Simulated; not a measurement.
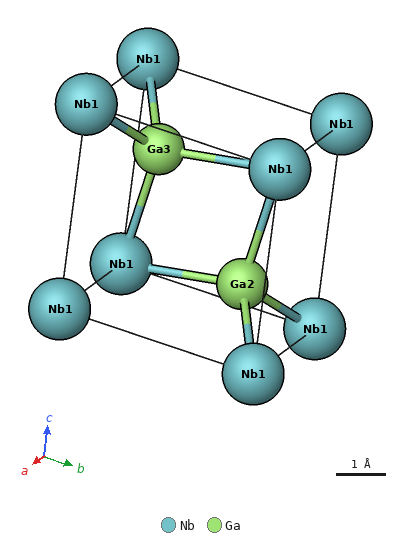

**Figure 1.** The input geometry (ball-and-stick view of the reduced cell, seen slightly off an axis; atoms are numbered from 1 in the order of the input). An atom can appear more than once, as a periodic image. Near neighbours in the periodic cell (some may lie outside the picture): Nb has 8 Ga at 2.70 Å; Ga has 2 Ga at 2.84 Å and 4 Nb at 2.70 Å.

NbGa2: single-point calculation

NbGa2 (3 atoms in the cell), computed with DFT, LDA, plane waves, PAW, Ueff = 8 eV on Nb d, no spin polarisation.

The structure was made by swapping elements on the sites of another compound; it need not be a known phase. Figures and captions count atoms from 1; the log counts them from 0 in places.

**Input**
```yaml
crystal:
  lattice:
    - [-2.2987267779, 2.2982205166, 2.8415446762]
    - [2.2987267779, -2.2982205166, 2.8415446762]
    - [2.2987267779, 2.2982205166, -2.8415446762]
  atoms:
    - { symbol: Nb, position: [0.0, 0.0, 0.0] }
    - { symbol: Ga, position: [0.7500672143, 0.2500672143, 0.5] }
    - { symbol: Ga, position: [0.2499327857, 0.7499327857, 0.5] }
kpoints:
  mp_grid: { grid: [14, 14, 14] }
hamiltonian:
  xc: lda
  hubbard: { sites: [{ species: Nb, l: d, u_eff: 8.0 }], double_counting: amf }
scf:
  occupations: { method: gaussian, width: 0.1 }
output:
  forces: true
  eigenvalues: true
  stress: true
```

Launched with:
```bash
dft run input.yaml --threads 1 --pin off --max-ram 2560MiB --backend cpu --events-out ev --progress --plain --runs-dir out
```

**The program's output**
```
Nb: projections on atomic orbitals take those of the free atom [Ar 3d10] 4s2 4p6 4d4 5s1, of charge +0.00 (hamiltonian.pseudopotentials.projection_atoms); the dataset's partial waves leave at most 4.9e-6 of an orbital's norm unspanned inside its sphere
Ga: projections on atomic orbitals take those of the free atom [Ar] 3d10 4s2 4p1, of charge +0.00 (hamiltonian.pseudopotentials.projection_atoms); the dataset's partial waves leave at most 1.1e-6 of an orbital's norm unspanned inside its sphere
Engine: dft, aarch64-unknown-linux-gnu
Pseudopotentials: kind: paw
Pseudopotential: Nb, paw, valence charge 13, recommended cutoff 420 eV (normal), Nb.paw
Pseudopotential: Ga, paw, valence charge 13, recommended cutoff 420 eV (normal), Ga.paw
Functional definition: SPW92
  exchange = slater_x
  correlation = pw_c
Crystal: 3 atoms, lattice volume = 60.047 Å³
Basis set: ecut = 420 eV, 1177 PW (Γ)
Bands: 24, of which v1, the nominal top of the filled ones, is band 20 counted from 1 (19 counted from 0)
Symmetry: 8 space group operations
Space group: Immm (ITA 71), of the structure as read, at distance tolerance 3.9e-5 Å
k-points: 428 of 2744
Non-local potential: Nb, projectors of the file, l = 0: 3, l = 1: 2, l = 2: 2, l = 3: 1
Non-local potential: Ga, projectors of the file, l = 0: 2, l = 1: 2, l = 2: 3, l = 3: 1
PAW form: soft (Blöchl's): semilocal exchange-correlation on the pseudo side does not see the compensation charge
PAW frozen core: Nb, regenerated for the run's functional, and the local potential with it (the file was generated under x = pbe(κ = 0.804, μ = 0.2195149727645171), c = pbe(β = 0.06672455060314922))
PAW frozen core: Ga, regenerated for the run's functional, and the local potential with it (the file was generated under x = pbe(κ = 0.804, μ = 0.2195149727645171), c = pbe(β = 0.06672455060314922))
PAW one-centre angular grid: Nb, 590 points (default); XC on 64 Gauss nodes
PAW one-centre angular grid: Ga, 590 points (default); XC on 64 Gauss nodes
Initial density: superposition of atomic densities (chi_scale 0.1, normalization cell, long waves kept (reshape's long-wave potential 0.00 eV rms))
Initial wavefunctions: pseudopotential atomic-orbital guess
Functional: x = slater, c = lda
SCF iter   1: F=—  HF=-11856.015521 eV  |F-HF|=—  |Δ(HF+E_count)|=         —  Δρ=5.23e-2  dr2=2.04e0  ethr=3.10e-3  ⟨swp⟩=5.6  Hψ=45622  notcnv=0
preconditioner: auto → Kerker (q_TF=auto, 2.539 Å⁻¹)  [metal: Δε(μ)=0.025 eV  Ē_g=12.243 eV  σ=0.100 eV  W_gap=0.14  n_scr=14 (ndim 8)  ℏωp=26.7 eV  f_vac=0.000  D(μ)=2.02/eV (n_scr^D=14)]
SCF iter   2: F=—  HF=-11855.843491 eV  |F-HF|=—  |Δ(HF+E_count)|=   1.72e-1  Δρ=2.80e-2  dr2=3.50e-1  ethr=3.10e-3  ⟨swp⟩=3.0  Hψ=23460  notcnv=0  defer=32
SCF iter   3: F=—  HF=-11856.438268 eV  |F-HF|=—  |Δ(HF+E_count)|=   5.95e-1  Δρ=2.10e-2  dr2=1.83e-1  ethr=8.98e-4  ⟨swp⟩=3.1  Hψ=20666  notcnv=0  defer=32
SCF iter   4: F=—  HF=-11856.974633 eV  |F-HF|=—  |Δ(HF+E_count)|=   5.36e-1  Δρ=1.91e-2  dr2=1.71e-1  ethr=4.68e-4  ⟨swp⟩=2.0  Hψ=22158  notcnv=0  defer=109
SCF iter   5: F=—  HF=-11857.303734 eV  |F-HF|=—  |Δ(HF+E_count)|=   3.29e-1  Δρ=1.23e-2  dr2=1.64e-1  ethr=4.39e-4  ⟨swp⟩=2.4  Hψ=19292  notcnv=0  defer=112
SCF iter   6: F=—  HF=-11857.247768 eV  |F-HF|=—  |Δ(HF+E_count)|=   5.60e-2  Δρ=3.26e-3  dr2=7.10e-3  ethr=4.22e-4  ⟨swp⟩=2.0  Hψ=21539  notcnv=0  defer=170
SCF iter   7: F=—  HF=-11857.249129 eV  |F-HF|=—  |Δ(HF+E_count)|=   1.36e-3  Δρ=1.29e-3  dr2=1.68e-3  ethr=1.82e-5  ⟨swp⟩=2.1  Hψ=13628  notcnv=0  defer=170
SCF iter   8: F=—  HF=-11857.249990 eV  |F-HF|=—  |Δ(HF+E_count)|=   8.61e-4  Δρ=6.00e-4  dr2=3.57e-4  ethr=4.31e-6  ⟨swp⟩=2.2  Hψ=12993  notcnv=0  defer=170
SCF iter   9: F=—  HF=-11857.250275 eV  |F-HF|=—  |Δ(HF+E_count)|=   2.85e-4  Δρ=1.65e-4  dr2=3.22e-5  ethr=9.15e-7  ⟨swp⟩=2.0  Hψ=13612  notcnv=0  defer=170
SCF iter  10: F=—  HF=-11857.250286 eV  |F-HF|=—  |Δ(HF+E_count)|=   1.10e-5  Δρ=5.80e-5  dr2=1.88e-6  ethr=8.26e-8  ⟨swp⟩=2.4  Hψ=14861  notcnv=0  defer=169
SCF iter  11: F=—  HF=-11857.250290 eV  |F-HF|=—  |Δ(HF+E_count)|=   4.26e-6  Δρ=1.32e-5  dr2=8.28e-8  ethr=2.56e-10  ⟨swp⟩=4.9  Hψ=46327  notcnv=0
SCF iter  12: F=-11857.250291 eV  HF=-11857.250291 eV  |F-HF|=1.73e-9  |Δ(HF+E_count)|=   2.94e-7  Δρ=2.32e-6  dr2=3.64e-9  ethr=2.12e-10  ⟨swp⟩=4.7  Hψ=36013  notcnv=0
SCF 1 converged in 12 iterations: F = -11857.250291 eV  dr2 = 3.64e-9
  greatest PAW one-centre occupation: 0.997 electrons in one spin orbital (limit 2), on the Nb atom at site 0 (counted from 0), in its partial waves of l = 0
```

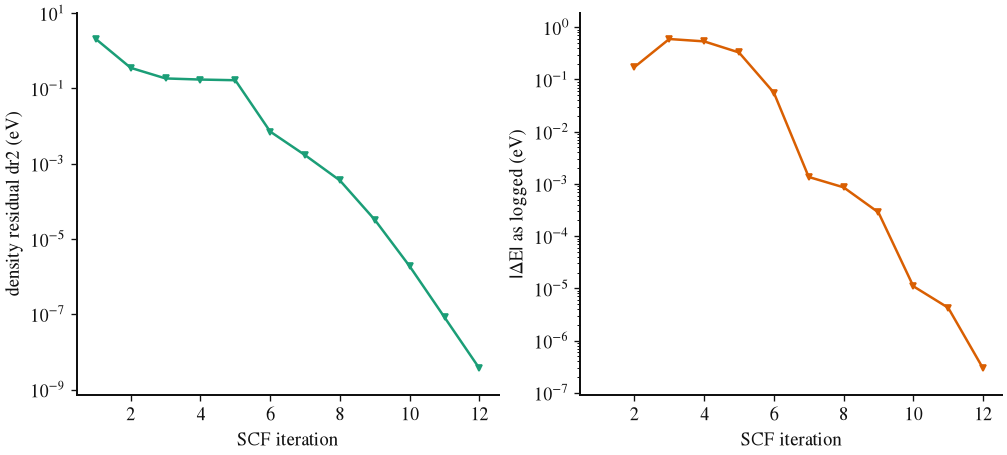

**Figure 2.** Convergence of the self-consistent field: density residual dr2 and size of the energy change against the SCF iteration. The residual falls at every step.

```
SCF converged after 12 iterations
Free energy (F): -11857.250291 eV
Harris-Foulkes:  -11857.250291 eV  (|F-HF|=1.73e-9)
Internal energy: -11857.240503 eV  (E = F + TS)
E sigma→0 (E₀):  -11857.245397 eV
Entropy (-TS):   -0.009787 eV (-3.262 meV/atom)
Fermi energy:    10.887586 eV
--- Per-component energies (eV) ---
  E_band       = -201.849189
  E_kinetic    = 630.914927
  E_local      = -4702.349801  (includes V_loc(G=0)·N_el)
  E_nonlocal   = 978.415895
  E_hartree    = 2081.289059
  E_xc         = -311.860339
  E_vxc        = -329.496410  (∫ρ·V_xc dr)
  E_hubbard    = -3.768882  (on-site DFT+U / exact-exchange correction)
  E_vhub       = -7.537896  (the Hubbard potential's part of the band-sum identity)
  E_paw        = -6788.644319  (= ΣΔE_a)
  E_vpaw       = -934.372558  (= ΣTr[D̂ρ^β])
  E_aug_tail   = -0.000265  (compensation charges beyond the density's cutoff)
  E_ewald      = -3745.119433
  E_core_change = 3.882654  (= ΣΔE_core)
  E_smearing   = -0.009787  (= −TS)
  E_closure    = -0.000000  (closes the sum)
  Σ components = -11857.250291   (vs F -11857.250291, Δ=0.00e0)
DFT+U double counting: amf (around mean field; hamiltonian.hubbard.double_counting)
--- Forces (eV/Å), atoms counted from 1 ---
  atom   1  Nb     0.00000000     0.00000000     0.00000000
  atom   2  Ga     0.00000000     0.00000000    -0.00044938
  atom   3  Ga     0.00000000     0.00000000     0.00044938
  max |Σ_I F_I| component: 1.08e-19 eV/Å
--- Stress (GPa, compression-positive) ---
        0.714849       0.000000       0.000000
        0.000000       0.720119       0.000000
        0.000000       0.000000      -0.577425
  P = ⅓ Tr σ = 0.2858 GPa (2.858 kbar)
--- Band table (eV; the first three rows and the last of 428) ---
  k-point 0: bands = ["-43.0417", "-19.3035", "-19.3031", "-19.2306", "-4.0928", "-3.9863", "-3.9751", "-3.9751", "-3.9169", "-3.8888", "-3.8287", "-3.8285", "-3.7804", "-3.7022", "1.2856", "7.1893", "7.1901", "7.2299", "9.8841", "13.9149", "14.6595", "15.0190", "15.0208", "16.4775"]
  k-point 1: bands = ["-43.0416", "-19.3048", "-19.3035", "-19.2311", "-4.0916", "-3.9822", "-3.9765", "-3.9763", "-3.9179", "-3.8878", "-3.8289", "-3.8283", "-3.7857", "-3.7046", "1.3637", "6.9424", "7.2512", "7.2644", "10.2415", "13.3188", "14.4687", "14.8752", "15.4455", "15.7385"]
  k-point 2: bands = ["-43.0414", "-19.3089", "-19.3041", "-19.2326", "-4.0887", "-3.9826", "-3.9787", "-3.9684", "-3.9204", "-3.8856", "-3.8299", "-3.8280", "-3.8016", "-3.7101", "1.5964", "6.4342", "7.3720", "7.4362", "11.0707", "12.1145", "13.9780", "14.5093", "15.3937", "15.5461"]
  k-point 427: bands = ["-43.0387", "-19.3179", "-19.3175", "-19.2596", "-4.0606", "-3.9682", "-3.9634", "-3.9341", "-3.9341", "-3.8673", "-3.8672", "-3.8572", "-3.7914", "-3.7888", "3.8573", "5.5373", "7.1037", "9.3959", "9.3980", "9.5073", "9.5081", "13.5670", "14.8428", "14.8869"]
Occupation matrices written to [file]
```

**Summary**

```tsv
quantity	value
outcome	converged
space group (tolerance 0.01 Å)	I4/mmm (139)
electrons treated	39
free energy	−11857.2503 eV
Fermi energy	10.888 eV
gap on the k-point mesh	none (metallic)
pressure	0.29 GPa
largest force (length of the vector)	under 0.001 eV/Å
hardware	1 thread of Arm Neoverse V1, 24 GiB of memory available, shared host
wall time	60 s
peak memory	1.1 GiB
```

**Notes**

Settings chosen away from the usual ones: hamiltonian.hubbard set to {"sites": [{"species": "Nb", "l": "d", "u_eff": 8.0}], "double_counting": "amf"}; hamiltonian.xc set to lda (from pbe); basis.ecutwfc removed.
